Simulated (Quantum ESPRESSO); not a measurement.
# The band structure of WTe₂

A single layer of WTe₂ with a hexagonal cell, 3.6 Å from its lowest to its highest nuclei; a = 3.563 Å in the plane. The bands below were calculated in Quantum ESPRESSO with the PBE functional (a plane-wave cutoff of 1197 eV). Dots are the computed points. Zero is the top of the valence band.

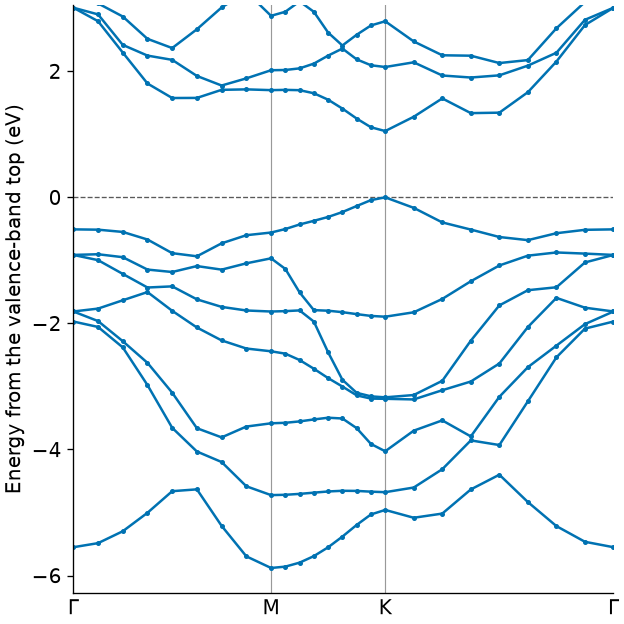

## Read from the plot

1. Where on the path is the highest filled state?
2. Where is the bottom of the conduction band?
3. Is the gap on this path direct, and how large is it?

## Answers

1. At K.
2. At K.
3. Direct, 1.05 eV.

Gaps from PBE tend to fall short of measured ones, often by a third or more. Spin–orbit coupling is left out.

Wall times in the study that this comes from, which may hold more runs than are used here (Quantum ESPRESSO's pw.x, PBE, Te2W, 3 atoms, cutoff 88 Ry), all on 4 MPI ranks of Arm Neoverse V1, shared host:

| run | k-mesh | wall time |
| --- | --- | --- |
| SCF | 12×12×1 | 92 s |
| bands at fixed density | – | 26 s |

Each time is that of one step. Some steps read the files of earlier runs, which need not all be listed here.

[This study's Quantum ESPRESSO runs used version 7.5.]
